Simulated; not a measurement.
# Run report: C₂H₄FOSi, geometry relaxation

System: C₂H₄FOSi, multiplicity 2.
Method: B3LYP/def2-SVP, UKS.

Figures and captions count atoms from 1; the log counts them from 0 in places.

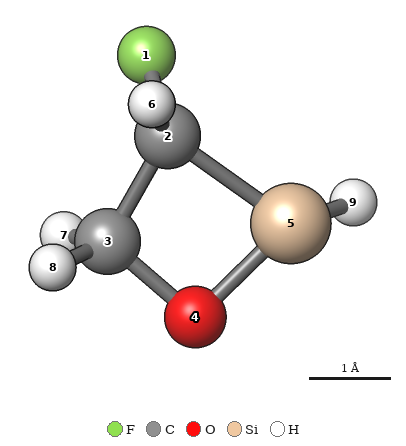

The structure as given in the input (ball-and-stick view, seen at a tilt; atoms are numbered from 1 in the order of the input). Bond lengths as drawn: C–C 1.54 Å, C–F 1.38 Å, C–H 1.09 Å, C–O 1.44 Å, C–Si 1.90 Å, H–Si 1.49 Å and O–Si 1.67 Å.

Summary:

| quantity | value |
| --- | --- |
| outcome | converged |
| total energy | −542.847829 hartree |
| basis functions | 94 |
| largest force | 0.006 eV/Å |
| ⟨S²⟩ | 0.752 |
| SCF solution under orbital rotations | stable |
| dipole moment | 1.34 D |
| hardware | 1 thread of Arm Neoverse V2, 24 GiB of memory available, shared host |
| wall time | 46 s |
| peak memory | 0.25 GiB |

Input file:
```yaml
basis:
  gaussian:
    orbitals: def2-SVP
crystal:
  periodic: [false, false, false]
  atoms:
    - symbol: F
      position_ang: [-1.820400, -0.327800, -0.810900]
    - symbol: C
      position_ang: [-0.876100, -0.083100, 0.166900]
    - symbol: C
      position_ang: [0.290700, -1.089800, 0.153300]
    - symbol: O
      position_ang: [1.429900, -0.216400, -0.011900]
    - symbol: Si
      position_ang: [0.510300, 1.162100, -0.206800]
    - symbol: H
      position_ang: [-1.390500, -0.023800, 1.127800]
    - symbol: H
      position_ang: [0.197300, -1.773400, -0.695500]
    - symbol: H
      position_ang: [0.400800, -1.665100, 1.076000]
    - symbol: H
      position_ang: [0.520200, 1.737300, -1.576300]
magnetization:
  spin_polarized: true
  initial_magnetization: 1
hamiltonian:
  xc: {name: B3LYP}
relax: {}
```

Run as:
```bash
dft run job.yaml --threads 1 --pin off --max-ram 3480MiB --events-out events.jsonl --progress --plain --runs-dir runs
```

The program's output:
```
The last accepted step is kept in runs//last_step.txt (removed where the run ends without a failure and the disk answers)
Functional definition: B3LYP
  name "B3LYP"
  parameter a0 = 0.2
  parameter ax = 0.72
  parameter ac = 0.81
  exchange = (1 - a0 - ax)*slater_x + ax*b88_x + a0*exact_x
  correlation = (1 - ac)*vwn_rpa_c + ac*lyp_c
1001 factors; integrals over basis functions are off by at most 4.1e-4 eV
mean field evaluation 1: about -14766.3465 eV, gradient 3.5e1 eV
mean field evaluation 2: about -14752.8759 eV, gradient 6.6e1 eV
mean field evaluation 4: about -14771.5050 eV, gradient 3.9e0 eV
mean field evaluation 8: about -14771.5925 eV, gradient 8.8e-2 eV
mean field evaluation 16: about -14771.5925 eV, gradient 1.0e-4 eV
mean field -14771.59251299 eV, -542.8460123074 hartree, gradient 2.7e-5 eV, S^2 0.751576; 0 other end points of the search recorded, 0 dependent functions left out
the calculation of the forces begins
reference -14771.59272615 eV, -542.8460201410 hartree; 24, 23 occupied and 70, 71 virtual orbitals, 1001 factors
relax step   1: F+E_penalty+E_count = -14771.59251299 eV  Δ(F+E_penalty+E_count) = +0.000e0 eV  max|allowed force component| = 1.255e0 eV/Å  Δτ_max = 0.0000 Å  (29 SCF iters, accepted)
these checks for a lower state are left out or cut short: starts, cluster_reference, orbital_swaps, neighbouring_geometries, increment
1001 factors; integrals over basis functions are off by at most 4.4e-4 eV
mean field -14771.62734454 eV, -542.8472923433 hartree, gradient 7.3e-5 eV, S^2 0.751667; 0 other end points of the search recorded, 0 dependent functions left out
the calculation of the forces begins
reference -14771.62755796 eV, -542.8473001861 hartree; 24, 23 occupied and 70, 71 virtual orbitals, 1001 factors
relax step   2: F+E_penalty+E_count = -14771.62734454 eV  Δ(F+E_penalty+E_count) = -3.483e-2 eV  max|allowed force component| = 7.189e-1 eV/Å  Δτ_max = 0.0256 Å  (30 SCF iters, accepted)
these checks for a lower state are left out or cut short: starts, cluster_reference, orbital_swaps, neighbouring_geometries, increment
1001 factors; integrals over basis functions are off by at most 4.6e-4 eV
mean field -14771.64049925 eV, -542.8477757697 hartree, gradient 6.8e-5 eV, S^2 0.751733; 0 other end points of the search recorded, 0 dependent functions left out
the calculation of the forces begins
reference -14771.64071282 eV, -542.8477836186 hartree; 24, 23 occupied and 70, 71 virtual orbitals, 1001 factors
relax step   3: F+E_penalty+E_count = -14771.64049925 eV  Δ(F+E_penalty+E_count) = -1.315e-2 eV  max|allowed force component| = 8.175e-2 eV/Å  Δτ_max = 0.0301 Å  (29 SCF iters, accepted)
these checks for a lower state are left out or cut short: starts, cluster_reference, orbital_swaps, neighbouring_geometries, increment
1001 factors; integrals over basis functions are off by at most 4.5e-4 eV
mean field evaluation 32: about -14771.6411 eV, gradient 1.7e-5 eV
mean field -14771.64105945 eV, -542.8477963568 hartree, gradient 7.2e-5 eV, S^2 0.751748; 0 other end points of the search recorded, 0 dependent functions left out
the calculation of the forces begins
reference -14771.64127295 eV, -542.8478042030 hartree; 24, 23 occupied and 70, 71 virtual orbitals, 1001 factors
relax step   4: F+E_penalty+E_count = -14771.64105945 eV  Δ(F+E_penalty+E_count) = -5.602e-4 eV  max|allowed force component| = 4.996e-2 eV/Å  Δτ_max = 0.0097 Å  (31 SCF iters, accepted)
these checks for a lower state are left out or cut short: starts, cluster_reference, orbital_swaps, neighbouring_geometries, increment
1001 factors; integrals over basis functions are off by at most 4.5e-4 eV
mean field -14771.64135995 eV, -542.8478074000 hartree, gradient 1.5e-5 eV, S^2 0.751751; 0 other end points of the search recorded, 0 dependent functions left out
the calculation of the forces begins
reference -14771.64157340 eV, -542.8478152440 hartree; 24, 23 occupied and 70, 71 virtual orbitals, 1001 factors
relax step   5: F+E_penalty+E_count = -14771.64135995 eV  Δ(F+E_penalty+E_count) = -3.005e-4 eV  max|allowed force component| = 3.613e-2 eV/Å  Δτ_max = 0.0087 Å  (28 SCF iters, accepted)
these checks for a lower state are left out or cut short: starts, cluster_reference, orbital_swaps, neighbouring_geometries, increment
1001 factors; integrals over basis functions are off by at most 4.4e-4 eV
mean field -14771.64145187 eV, -542.8478107781 hartree, gradient 7.3e-5 eV, S^2 0.751757; 0 other end points of the search recorded, 0 dependent functions left out
the calculation of the forces begins
reference -14771.64166543 eV, -542.8478186264 hartree; 24, 23 occupied and 70, 71 virtual orbitals, 1001 factors
relax step   6: F+E_penalty+E_count = -14771.64145187 eV  Δ(F+E_penalty+E_count) = -9.192e-5 eV  max|allowed force component| = 4.945e-2 eV/Å  Δτ_max = 0.0179 Å  (30 SCF iters, accepted)
these checks for a lower state are left out or cut short: starts, cluster_reference, orbital_swaps, neighbouring_geometries, increment
1001 factors; integrals over basis functions are off by at most 4.3e-4 eV
mean field -14771.64171636 eV, -542.8478204979 hartree, gradient 1.2e-5 eV, S^2 0.751760; 0 other end points of the search recorded, 0 dependent functions left out
the calculation of the forces begins
reference -14771.64192999 eV, -542.8478283486 hartree; 24, 23 occupied and 70, 71 virtual orbitals, 1001 factors
relax step   7: F+E_penalty+E_count = -14771.64171636 eV  Δ(F+E_penalty+E_count) = -2.645e-4 eV  max|allowed force component| = 1.602e-2 eV/Å  Δτ_max = 0.0100 Å  (28 SCF iters, accepted)
these checks for a lower state are left out or cut short: starts, cluster_reference, orbital_swaps, neighbouring_geometries, increment
1001 factors; integrals over basis functions are off by at most 4.3e-4 eV
mean field -14771.64174429 eV, -542.8478215243 hartree, gradient 1.7e-5 eV, S^2 0.751761; 0 other end points of the search recorded, 0 dependent functions left out
the calculation of the forces begins
reference -14771.64195798 eV, -542.8478293772 hartree; 24, 23 occupied and 70, 71 virtual orbitals, 1001 factors
relax step   8: F+E_penalty+E_count = -14771.64174429 eV  Δ(F+E_penalty+E_count) = -2.793e-5 eV  max|allowed force component| = 4.572e-3 eV/Å  Δτ_max = 0.0040 Å  (27 SCF iters, accepted)
1001 factors; integrals over basis functions are off by at most 4.3e-4 eV
mean field evaluation 64: about -14771.6235 eV, gradient 3.0e-1 eV
```

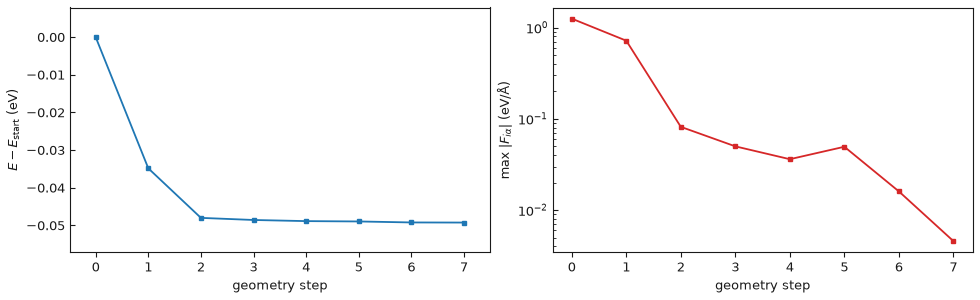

Progress of the relaxation, step by step (the first geometry is step 0 here and step 1 in the log).

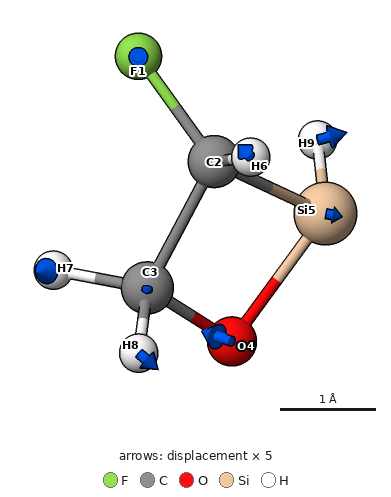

The starting structure with the displacements as blue arrows, magnified 5 times (ball-and-stick view, seen at a tilt). The two geometries are laid on each other by the best rigid fit. The energy falls by 0.049 eV in 7 geometry steps. Largest force component: 1.3 eV/Å at the start, 0.0046 eV/Å at the end. O4 moves most after the best rigid fit: 0.092 Å. By element the largest moves are O 0.092 Å, H 0.080 Å, F 0.045 Å, Si 0.038 Å, C 0.016 Å. Among the contacts that change: C2–Si5 1.901 → 1.940 Å, O4–Si5 1.669 → 1.708 Å, Si5–H9 1.485 → 1.506 Å, C2–H6 1.092 → 1.102 Å. Among the angles that change: O4–Si5–H9 115.1° → 113.0°. (Atoms are counted from 1 in the order of the input.)

```
mean field -14771.64174429 eV, -542.8478215243 hartree, gradient 1.7e-5 eV, S^2 0.751761; 1 other end points of the search recorded, 0 dependent functions left out
the calculation of the forces begins
reference -14771.64195798 eV, -542.8478293772 hartree; 24, 23 occupied and 70, 71 virtual orbitals, 1001 factors
Total energy: -14771.64195798 eV, -542.8478293772 hartree
Atom 0 at    -1.793766    -0.316495    -0.845970 Å, force     0.000729     0.001402     0.000328 eV/Å
Atom 1 at    -0.882361    -0.095787     0.168877 Å, force    -0.004572    -0.004245     0.000234 eV/Å
Atom 2 at     0.297450    -1.099407     0.164882 Å, force    -0.000613    -0.001487     0.000446 eV/Å
Atom 3 at     1.432895    -0.249322    -0.097837 Å, force     0.001167     0.000840     0.000012 eV/Å
Atom 4 at     0.523278     1.193134    -0.188699 Å, force     0.002308     0.000429    -0.002413 eV/Å
Atom 5 at    -1.430425    -0.044890     1.123357 Å, force     0.000914     0.000608     0.000025 eV/Å
Atom 6 at     0.158043    -1.827896    -0.652670 Å, force     0.000491     0.000034     0.000334 eV/Å
Atom 7 at     0.433690    -1.642713     1.116201 Å, force    -0.000241     0.001673    -0.000376 eV/Å
Atom 8 at     0.523397     1.803377    -1.565541 Å, force    -0.000184     0.000746     0.001410 eV/Å
Dipole moment:    -0.101048     0.048083     0.256031 e Å
```

Trajectory as extended XYZ (Å, eV, eV/Å), 8 frames, from step=1 to step=8:
```
9
Properties=species:S:1:pos:R:3:forces:R:3 step=1 energy=-14771.59251
F    -1.8204   -0.3278   -0.8109   -0.0850   0.0222  -0.0837
C    -0.8761   -0.0831    0.1669   -0.3734  -0.3143  -0.3061
C     0.2907   -1.0898    0.1533    0.2137   0.1189   0.2269
O     1.4299   -0.2164   -0.0119    0.5850  -0.7919  -0.0458
Si    0.5103    1.1621   -0.2068   -0.1592   1.2548   0.2046
H    -1.3905   -0.0238    1.1278   -0.1443   0.0360   0.3257
H     0.1973   -1.7734   -0.6955   -0.0769  -0.1727  -0.2596
H     0.4008   -1.6651    1.0760    0.0239  -0.2389   0.2740
H     0.5202    1.7373   -1.5763    0.0160   0.0858  -0.3359
9
Properties=species:S:1:pos:R:3:forces:R:3 step=2 energy=-14771.62735
F    -1.8198   -0.3260   -0.8232    0.0591   0.0131   0.0049
C    -0.8799   -0.0875    0.1624   -0.2578  -0.1706   0.0209
C     0.2950   -1.0933    0.1626    0.1155   0.0287  -0.0453
O     1.4345   -0.2241   -0.0359    0.2778  -0.5254   0.0338
Si    0.5161    1.1778   -0.1956   -0.1431   0.7189  -0.0229
H    -1.4025   -0.0258    1.1273   -0.0595   0.0116   0.0886
H     0.1837   -1.7846   -0.6869   -0.0131  -0.0720  -0.0616
H     0.4142   -1.6711    1.0915   -0.0049  -0.0444   0.0852
H     0.5207    1.7547   -1.5796    0.0260   0.0402  -0.1035
9
Properties=species:S:1:pos:R:3:forces:R:3 step=3 energy=-14771.64050
F    -1.8144   -0.3298   -0.8266    0.0263   0.0188   0.0194
C    -0.8856   -0.0931    0.1684   -0.0244  -0.0571   0.0020
C     0.2963   -1.0972    0.1636    0.0698   0.0568  -0.0272
O     1.4361   -0.2341   -0.0542   -0.0583  -0.0817   0.0003
Si    0.5165    1.1960   -0.1962   -0.0102   0.0510  -0.0105
H    -1.4169   -0.0334    1.1332    0.0127   0.0034  -0.0308
H     0.1753   -1.8005   -0.6796   -0.0081   0.0126   0.0279
H     0.4199   -1.6683    1.1003   -0.0050   0.0143  -0.0067
H     0.5350    1.7804   -1.5863   -0.0027  -0.0181   0.0257
9
Properties=species:S:1:pos:R:3:forces:R:3 step=4 energy=-14771.64106
F    -1.8109   -0.3269   -0.8307    0.0225   0.0066   0.0062
C    -0.8850   -0.0948    0.1673   -0.0010  -0.0040   0.0257
C     0.2974   -1.0973    0.1639    0.0328   0.0420  -0.0325
O     1.4356   -0.2375   -0.0633   -0.0500  -0.0195   0.0055
Si    0.5173    1.1973   -0.1928    0.0016  -0.0259  -0.0140
H    -1.4185   -0.0346    1.1300   -0.0032  -0.0075  -0.0101
H     0.1710   -1.8051   -0.6740    0.0016  -0.0045   0.0118
H     0.4232   -1.6632    1.1033   -0.0052   0.0091   0.0000
H     0.5321    1.7821   -1.5811    0.0010   0.0036   0.0076
9
Properties=species:S:1:pos:R:3:forces:R:3 step=5 energy=-14771.64136
F    -1.8068   -0.3239   -0.8338    0.0016  -0.0026  -0.0108
C    -0.8846   -0.0957    0.1678    0.0131   0.0176   0.0236
C     0.2979   -1.0969    0.1637   -0.0015  -0.0008  -0.0113
O     1.4344   -0.2407   -0.0712   -0.0159   0.0242  -0.0052
Si    0.5180    1.1969   -0.1920    0.0110  -0.0361   0.0006
H    -1.4208   -0.0386    1.1287   -0.0073  -0.0027  -0.0010
H     0.1677   -1.8100   -0.6689    0.0029  -0.0082   0.0031
H     0.4252   -1.6574    1.1061   -0.0020   0.0023   0.0020
H     0.5312    1.7864   -1.5777   -0.0019   0.0064  -0.0010
9
Properties=species:S:1:pos:R:3:forces:R:3 step=6 energy=-14771.64145
F    -1.7960   -0.3141   -0.8443    0.0157  -0.0032   0.0494
C    -0.8825   -0.0957    0.1705   -0.0267   0.0125  -0.0317
C     0.2975   -1.0993    0.1647   -0.0015   0.0261  -0.0139
O     1.4322   -0.2449   -0.0846    0.0310  -0.0016  -0.0065
Si    0.5207    1.1955   -0.1894    0.0001  -0.0251   0.0029
H    -1.4265   -0.0415    1.1276   -0.0100  -0.0146  -0.0238
H     0.1641   -1.8207   -0.6604   -0.0077   0.0039   0.0042
H     0.4305   -1.6509    1.1110   -0.0016  -0.0051   0.0167
H     0.5223    1.7918   -1.5725    0.0006   0.0071   0.0026
9
Properties=species:S:1:pos:R:3:forces:R:3 step=7 energy=-14771.64172
F    -1.7944   -0.3160   -0.8454    0.0042  -0.0003   0.0108
C    -0.8825   -0.0958    0.1693   -0.0009   0.0066  -0.0057
C     0.2979   -1.0988    0.1648   -0.0160  -0.0136  -0.0045
O     1.4331   -0.2482   -0.0940    0.0085   0.0101  -0.0034
Si    0.5229    1.1939   -0.1890   -0.0008  -0.0093   0.0015
H    -1.4293   -0.0447    1.1246   -0.0022  -0.0007  -0.0059
H     0.1592   -1.8255   -0.6547    0.0027   0.0032   0.0016
H     0.4322   -1.6449    1.1146    0.0037   0.0016   0.0050
H     0.5231    1.8000   -1.5676    0.0008   0.0024   0.0007
9
Properties=species:S:1:pos:R:3:forces:R:3 step=8 energy=-14771.64174
F    -1.7938   -0.3165   -0.8460    0.0007   0.0014   0.0003
C    -0.8824   -0.0958    0.1689   -0.0046  -0.0042   0.0002
C     0.2974   -1.0994    0.1649   -0.0006  -0.0015   0.0004
O     1.4329   -0.2493   -0.0978    0.0012   0.0008   0.0000
Si    0.5233    1.1931   -0.1887    0.0023   0.0004  -0.0024
H    -1.4304   -0.0449    1.1234    0.0009   0.0006   0.0000
H     0.1580   -1.8279   -0.6527    0.0005   0.0000   0.0003
H     0.4337   -1.6427    1.1162   -0.0002   0.0017  -0.0004
H     0.5234    1.8034   -1.5655   -0.0002   0.0007   0.0014
```

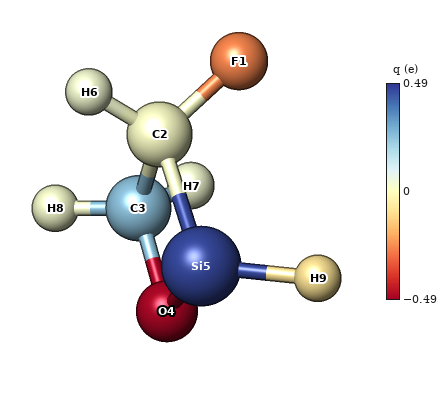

Mulliken charges, as the colour of each atom (ball-and-stick view, seen at a tilt; atoms are numbered from 1 in the order of the input). By element: F −0.26, C +0.01 to +0.25, O −0.47, Si +0.46 and H −0.08 to +0.03 e.
